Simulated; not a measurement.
# Al₃GaAs₄: an alloy's bands

An alloy of GaAs and AlAs with 75 % of AlAs (Al₃GaAs₄, 16 atoms in one periodic arrangement; its atoms are relaxed, its cell lies between those of the end members). The parent structure has space group F4̄3m. Each dot is a level of the alloy's cell, equal ones taken together; its area is the share that it holds at that wave vector k of the small cell. Taken from a PBE calculation by the program (a plane-wave cutoff of 420 eV and 6 × 6 × 6 k-points). Zero is the highest filled state on the path.

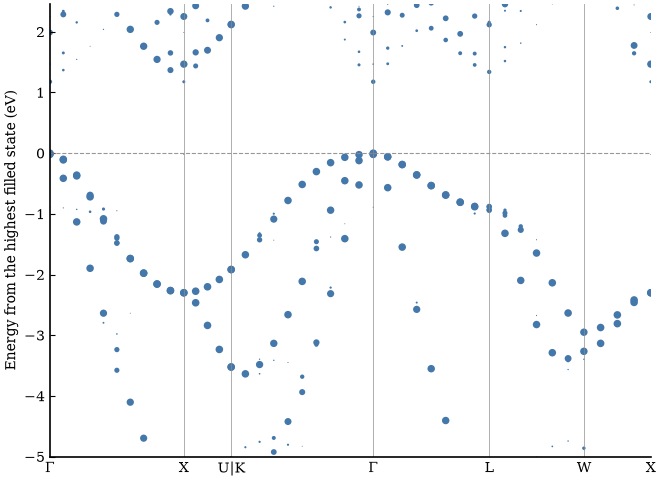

Listed are the band edges at the labelled points, among levels that hold over a fifth of a state. Levels within 0.08 eV are counted together, so the share can exceed one. Of the labelled points, Γ has the lowest empty level, at 1.18 eV.

| point | highest filled level (eV) | small-cell states held | lowest empty level (eV) | small-cell states held  |
| --- | --- | --- | --- | --- |
| Γ | 0.00 | 2.92 | 1.18 | 0.34 |
| X | −2.30 | 1.99 | 1.47 | 0.94 |
| U | −1.92 | 0.99 | 2.12 | 0.94 |
| K | −1.92 | 0.99 | 2.12 | 0.92 |
| L | −0.88 | 1.99 | 1.34 | 0.33 |
| W | −2.95 | 0.99 | over 2.5 | – |

One arrangement and one direction of each kind are shown; averaging over many would merge split levels into broadened bands. The functional's gaps are too small as a rule. Spin–orbit coupling is left out.

Cost of the run (SCF, states at listed k-points, fields at the nuclei and DOS, PBE, Al3GaAs4, 16 atoms, k-mesh 6×6×6, cutoff 420 eV): 76 s of wall time on 4 threads of Intel Xeon Platinum 8259CL at 2.50GHz (Skylake/Cascade Lake), shared host.
